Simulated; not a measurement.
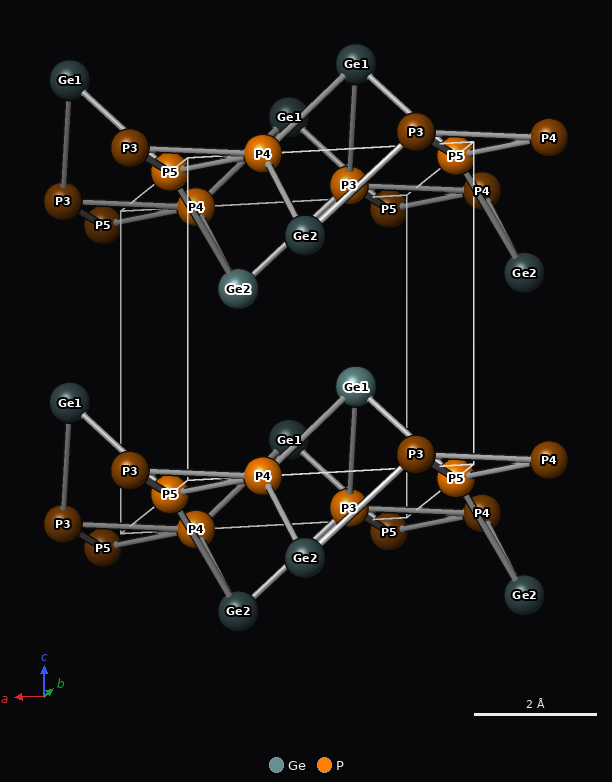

The structure as given in the input (ball-and-stick view of the cell of the calculation, seen at an oblique angle; neighbours outside the cell are drawn fainter; atoms are numbered from 1 in the order of the input).

Single-point calculation, with input and output: Ge₂P₃

- system: Ge₂P₃ (P321, 5 atoms in the cell)
- method: DFT, PBE, plane waves, PAW

The structure was made by swapping elements on the sites of another compound; it need not be a known phase. Figures and captions count atoms from 1; the log counts them from 0 in places.

Input file
```yaml
crystal:
  lattice:
    - [4.9463898229, 0.0, 0.0]
    - [-2.4731949115, 4.2836992437, 0.0]
    - [0.0, 0.0, 5.4203618194]
  atoms:
    - { symbol: Ge, position: [0.3333333333, 0.6666666667, 0.3127441447] }
    - { symbol: Ge, position: [0.6666666667, 0.3333333333, 0.6872558553] }
    - { symbol: P, position: [0.2635480272, 0.2635480272, 0.0] }
    - { symbol: P, position: [0.7364519728, 0.0, 0.0] }
    - { symbol: P, position: [0.0, 0.7364519728, 0.0] }
basis:
  ecutwfc: "400 K"
kpoints:
  mp_grid: { grid: [12, 12, 8] }
hamiltonian:
  xc: pbe
scf:
  occupations: { method: gaussian, width: 0.1 }
  max_iter: 75
output:
  forces: true
  eigenvalues: true
  stress: true
```

Hardware: 1 thread of Arm Neoverse V2, 112 GiB of memory available, shared host.

Launched with:
```bash
dft run input.yaml --threads 1 --pin off --max-ram 2560MiB --backend cpu --events-out ev --progress --plain --runs-dir out
```

The program's output
```
Error: inconsistent input (basis.ecutwfc, kpoints): the smallest per-k basis holds n_pw = 0 plane waves (k-point 1, counted from 0 among those solved) but the deck needs at least 23 band(s) per channel, and no run solves more bands than the smallest per-k basis has plane waves; raise basis.ecutwfc until the smallest per-k basis, which caps the automatic band count, holds at least 23 plane waves
```

What the run reported

```json
{"quantity": "outcome", "value": "refused by the program"}
{"quantity": "space group (tolerance 0.01 Å)", "value": "P321 (150)"}
```

What went wrong

The input was spoiled on purpose: a cutoff in the wrong unit (`basis.ecutwfc`). The program refused the input: “inconsistent input (basis.ecutwfc, kpoints): the smallest per-k basis holds n_pw = 0 plane waves (k-point 1, counted from 0 among those solved) but the deck needs at least 23 band(s) per channel, and no run solves more bands than the smallest per-k basis has plane waves …”

Timing: the run behind this (5 atoms in its input) lasted 0.05 s of wall time on one thread of Arm Neoverse V2. The machine was shared, and the program was a development build.
